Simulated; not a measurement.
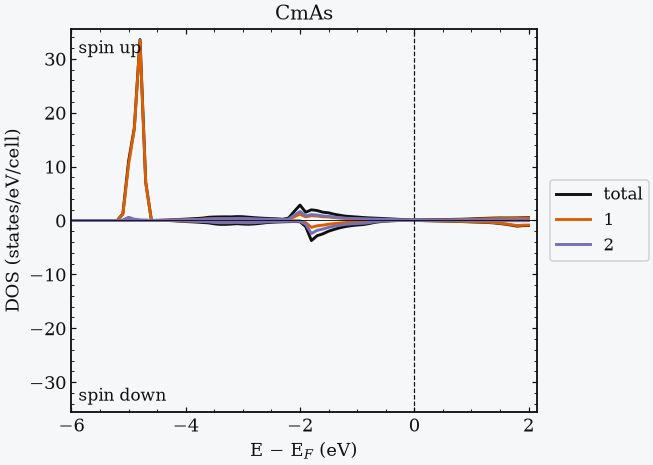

Density of states. Energies are counted from the Fermi level. The partial curves are projected on Löwdin-orthogonalised atomic shells. Spin-down states are drawn negative.

System: CmAs, space group Fm-3m, 2 atoms in the cell, rocksalt type.

Computed with an electronic-structure code: DFT PBE+U by linear response, scalar-relativistic, plane waves, PAW, spin-polarised, 8×8×8 k mesh, 420 eV cutoff.

**Assign each number in the legend. The candidates: As, Cm.**

1 is Cm; 2 is As.

**Metal or insulator, and how many states lie at the Fermi level?**

It is a metal. The density of states at the Fermi level is about 0.14 per eV and cell (mean within 0.25 eV), or 0.069 per atom.

The run may have settled in a state above the lowest, so this need not be the ground state. Spin-orbit coupling is left out, which matters for Cm.

The run behind this (2 atoms in its input) needed 21 s (wall time) on 4 threads of Intel Xeon 6975P-C (Granite Rapids), with a peak memory of 0.75 GiB. The host was shared, and the program was a development build.
